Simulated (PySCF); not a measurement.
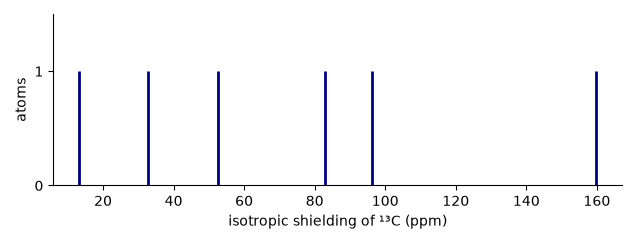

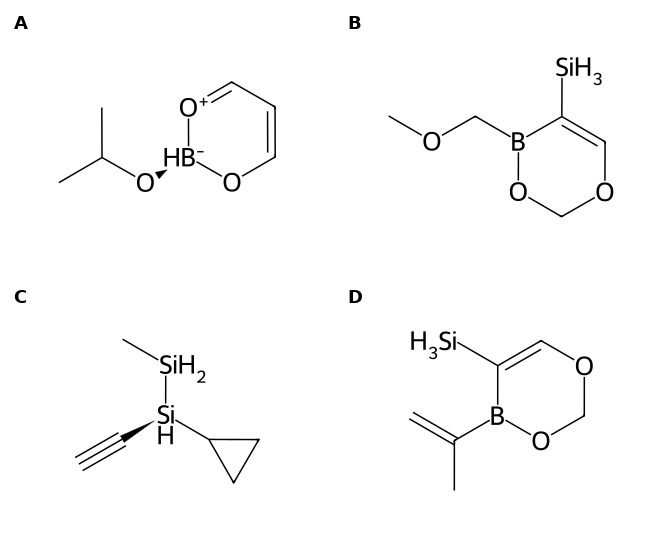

The sticks are computed shieldings of one of the molecules, for one fixed geometry (GFN2-xTB) with near-equal lines merged to their mean. Low shielding means a high chemical shift. Method: GIAO PBE0/pcSseg-1 NMR shielding, non-relativistic, gas phase (PySCF 2.14.0).

**Match the spectrum to a structure.**

D, `C=C(C)B1OCOC=C1[SiH3]`. Its 6 C atoms give lines at 13.2, 32.9, 52.6, 83.0, 96.4, 159.8 ppm.

The geometry is semi-empirical. Around B, Si such bond lengths and angles can be off by a tenth of an ångström or more and by several degrees, and values that hang on the shape move with them.

Cost: 4 timed runs behind this (PBE0/pcSseg-1 NMR shielding; inputs of 20 to 21 atoms) needed 68 to 96 s of wall time each, on one thread of Arm Neoverse N1. The hosts were shared with other jobs.
